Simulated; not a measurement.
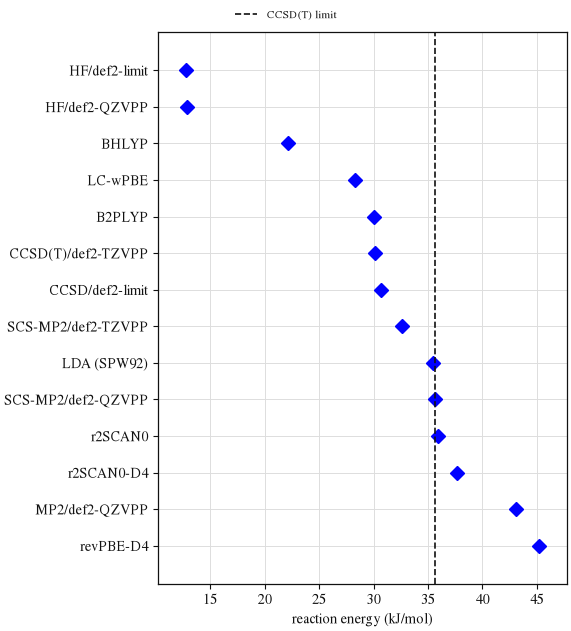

Electronic reaction energy of BSiH₄SF (FB[SiH2]S) + H₂ ([H][H]) → BSiH₄F (FB[SiH3]) + H₂S (S) (SMILES in brackets) at several levels (functionals in def2-TZVPP unless a basis is named), isolated molecules at PBE0-D4 triple-zeta geometries, minima by their frequencies, no zero-point or thermal terms. The line is frozen-core CCSD(T) at the basis limit (MP2 extrapolated from triple and quadruple zeta, plus CCSD(T) less MP2 in a smaller set). B2PLYP holds a correlation term that converges slowly with the basis, so part of the distance to the limit is basis error. No dispersion term is added to BHLYP, LC-wPBE, B2PLYP and r2SCAN0. The distance of CCSD(T)/def2-TZVPP, SCS-MP2/def2-TZVPP, SCS-MP2/def2-QZVPP and MP2/def2-QZVPP to the limit includes basis error. The limit lies 5.5 kJ/mol from CCSD(T)/def2-TZVPP, so the line itself is uncertain by a part of that.

Which level comes closest to the line (CCSD(T) limit), and which misses most?

Answer. Closest SCS-MP2/def2-QZVPP (35.6 kJ/mol), against 35.6 kJ/mol; farthest HF/def2-limit (12.8 kJ/mol).

Give the values.

Answer.
| level | kJ/mol | less CCSD(T) limit |
| --- | --- | --- |
| HF/def2-limit | 12.8 | −22.9 |
| HF/def2-QZVPP | 12.8 | −22.8 |
| BHLYP | 22.1 | −13.5 |
| LC-wPBE | 28.3 | −7.4 |
| B2PLYP | 30.0 | −5.6 |
| CCSD(T)/def2-TZVPP | 30.1 | −5.5 |
| CCSD/def2-limit | 30.7 | −4.9 |
| SCS-MP2/def2-TZVPP | 32.6 | −3.1 |
| LDA (SPW92) | 35.4 | −0.2 |
| SCS-MP2/def2-QZVPP | 35.6 | 0.0 |
| r2SCAN0 | 35.9 | 0.3 |
| r2SCAN0-D4 | 37.6 | 2.0 |
| MP2/def2-QZVPP | 43.1 | 7.5 |
| revPBE-D4 | 45.2 | 9.6 |
| CCSD(T) limit | 35.6 | 0.0 |

Caveats: one conformer of each flexible molecule.
